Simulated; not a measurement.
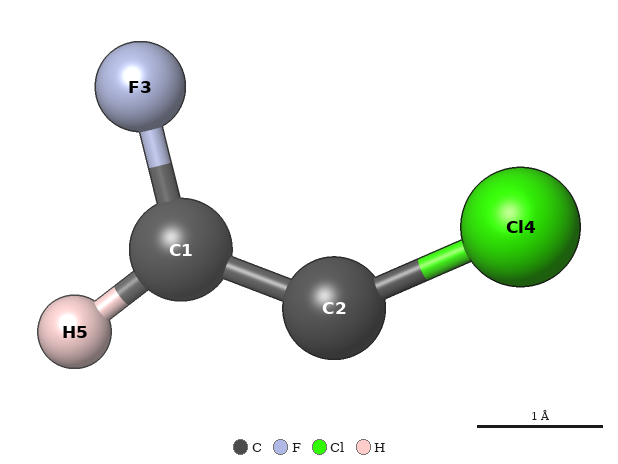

Orthographic view. Atoms fade into the background with distance from the viewer. The species is neutral and a spin doublet. The geometry was computed by an optimisation with PBE-D4/def2-SVP. No frequency run is at hand to confirm it as a minimum.

List all interatomic distances (Å) as a matrix.

```tsv
atom	C1	C2	F3	Cl4	H5
C1	0.00				
C2	1.33	0.00			
F3	1.35	2.37	0.00		
Cl4	2.79	1.67	3.29	0.00	
H5	1.10	2.13	2.06	3.76	0.00
```

The calculation behind this (5 atoms in its input) took 11 s (wall time) on 2 threads of Arm Neoverse V2. The host was shared with other jobs. The program was a development build.
